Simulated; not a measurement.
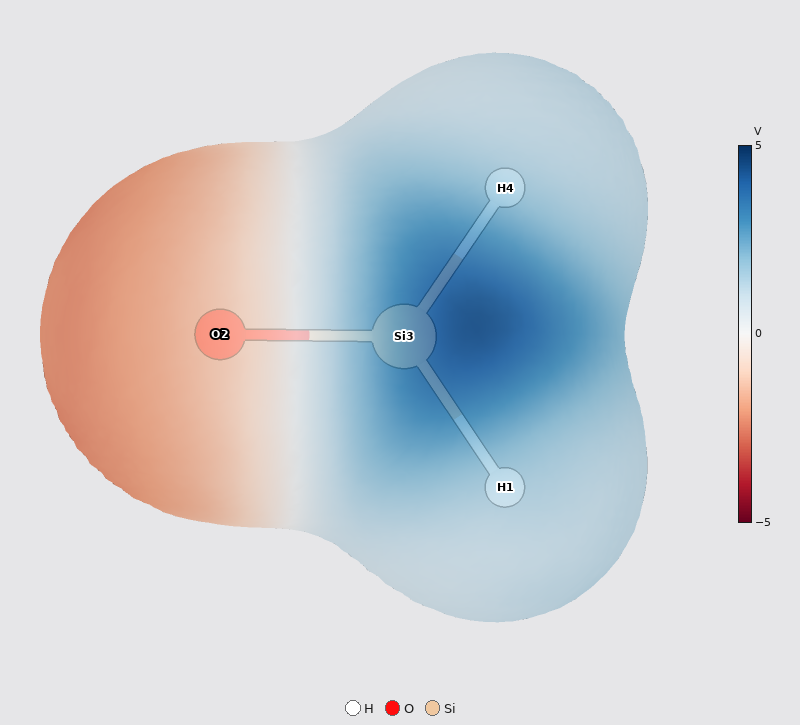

H₂OSi. The electrostatic potential painted on the density surface at 0.004 e/bohr³, seen across its widest extent; red is negative and blue positive.

The product side of a reaction path; geometry: PBE0-D4/def2-TZVP.

These are results of RKS PBE0-D4/def2-TZVPP, not measurements.

```xyz
4

H    -1.1905    0.2083    0.8281
O    -0.0673   -0.1861   -1.5401
Si   -0.0015   -0.0042   -0.0367
H     1.2594   -0.0179    0.7487
```

**Which sites attract a positive test charge, and which a negative one?**

A positive charge is drawn to the negative regions and a negative charge to the positive ones. The most negative region (about −2.3 V, or −53 kcal/mol for a unit charge) lies over O2, the most positive (about +4.3 V, or +99 kcal/mol for a unit charge) over Si3. O2 is a likely acceptor of a hydrogen bond.

The PBE0-D4/def2-TZVPP run behind this (4 atoms in its input) took 0.9 s of wall time on 2 threads of Intel Xeon Platinum 8488C. The host was shared, so the time is rough. The program was a development build.
